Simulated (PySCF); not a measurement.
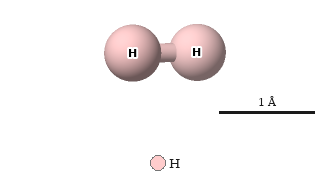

**Figure 1.** The starting structure (ball-and-stick view, seen at a tilt). Bond lengths as drawn: H–H 0.75 Å.

Run report: H2, geometry relaxation

- system: H2
- method: RKS PBE0-D4/def2-TZVP, density fitting (PySCF 2.14.0)

**Input**
```python
import json, numpy as np
from pyscf import gto, scf, dft, mp, cc
EV, BOHR = 27.211386245988, 0.529177210903
mol = gto.M(atom="""
H 0.876812 -0.238424 1.808833
H 0.591484 -0.844490 1.478723
""", basis="def2-tzvp", charge=0, spin=0, max_memory=8670, verbose=0)
def mean_field(mol, dm=None):
    mf = dft.RKS(mol, xc="pbe0").density_fit()
    mf.conv_tol = 1e-9; mf.grids.level = 4
    mf.kernel(dm0=dm)
    if not mf.converged: mf = mf.newton().run(mf.mo_coeff, mf.mo_occ)
    assert mf.converged
    return mf
def d4(mol):
    from pyscf.dispersion.dftd4 import DFTD4Dispersion
    real = gto.M(atom=[(mol.atom_pure_symbol(i), mol.atom_coord(i)) for i in range(2)], unit='B', charge=mol.charge, spin=None, basis='def2-svp', verbose=0)
    r = DFTD4Dispersion(real, xc="pbe0", atm=True).get_dispersion(grad=True); return r["energy"], r["gradient"]
def energy_and_gradient(mol, dm=None):
    mf = mean_field(mol, dm); e, g = d4(mol)
    return mf, (mf.e_tot + e) * EV, (mf.nuc_grad_method().kernel()[:2] + g) * EV / BOHR
out = {}
# rational-function steps on a BFGS-updated Hessian; the first Hessian (eV/A^2) comes from GFN2-xTB
H = np.load("h0.npy"); x = mol.atom_coords(unit="A").ravel(); dm = old = None; trust = 0.2; steps = []
for it in range(90):
    mol.set_geom_(x.reshape(-1, 3), unit="A"); mf, e, g = energy_and_gradient(mol, dm); g = g.ravel(); dm = mf.make_rdm1()
    print(f"relax step {it + 1}: E = {e:.6f} eV, largest force component {abs(g).max():.4f} eV/A", flush=True); steps.append([e, x.reshape(-1, 3).tolist(), (-g).reshape(-1, 3).tolist()])
    if abs(g).max() < 0.008: out['converged'] = True; break
    if old is not None:
        s, z = x - old[0], g - old[1]
        if s @ z > 1e-8: H = H + np.outer(z, z) / (s @ z) - np.outer(H @ s, H @ s) / (s @ H @ s)
        trust = max(0.03, trust / 2) if e > old[2] + 1e-4 else min(0.35, trust * 1.3)
    w, V = np.linalg.eigh(H); w = np.maximum(abs(w), 0.08); f = V.T @ g; M = np.diag(np.append(w, 0.0)); M[-1, :-1] = M[:-1, -1] = f
    dx = V @ (-f / (w - np.linalg.eigvalsh(M)[0])); big = np.linalg.norm(dx.reshape(-1, 3), axis=1).max(); dx *= min(1, trust / big)
    old = (x, g, e); x = x + dx
out.update(energy=e, forces=steps[-1][2], positions=steps[-1][1], steps=steps)
out['s2'] = mf.spin_square()[0]; out['nelec'] = mol.nelec
print(f"Total energy {out['energy']:.6f} eV, <S^2> {out['s2']:.4f}")
json.dump(out, open("out.json", "w"), default=float)
```

Hardware: 4 threads of Arm Neoverse V2, 23 GiB of memory available, shared host.

Run as:
```bash
OMP_NUM_THREADS=4 python run.py
```

**Output**
```
relax step 1: E = -31.790789 eV, largest force component 0.0222 eV/A
relax step 2: E = -31.790799 eV, largest force component 0.0028 eV/A
Total energy -31.790799 eV, <S^2> 0.0000
```

**Trajectory as extended XYZ (Å, eV, eV/Å), 2 frames, from step=1 to step=2**
```
2
Properties=species:S:1:pos:R:3:forces:R:3 step=1 energy=-31.79079
H     0.8768   -0.2384    1.8088   -0.0104  -0.0222  -0.0121
H     0.5915   -0.8445    1.4787    0.0104   0.0222   0.0121
2
Properties=species:S:1:pos:R:3:forces:R:3 step=2 energy=-31.79080
H     0.8766   -0.2388    1.8086    0.0013   0.0028   0.0015
H     0.5916   -0.8441    1.4789   -0.0013  -0.0028  -0.0015
```

**Summary**

```tsv
quantity	value
outcome	converged
total energy	−31.7908 eV
largest force (length of the vector) at the end	0.003 eV/Å
wall time	0.7 s (CPU time 0.92 s)
peak memory	0.17 GiB
```
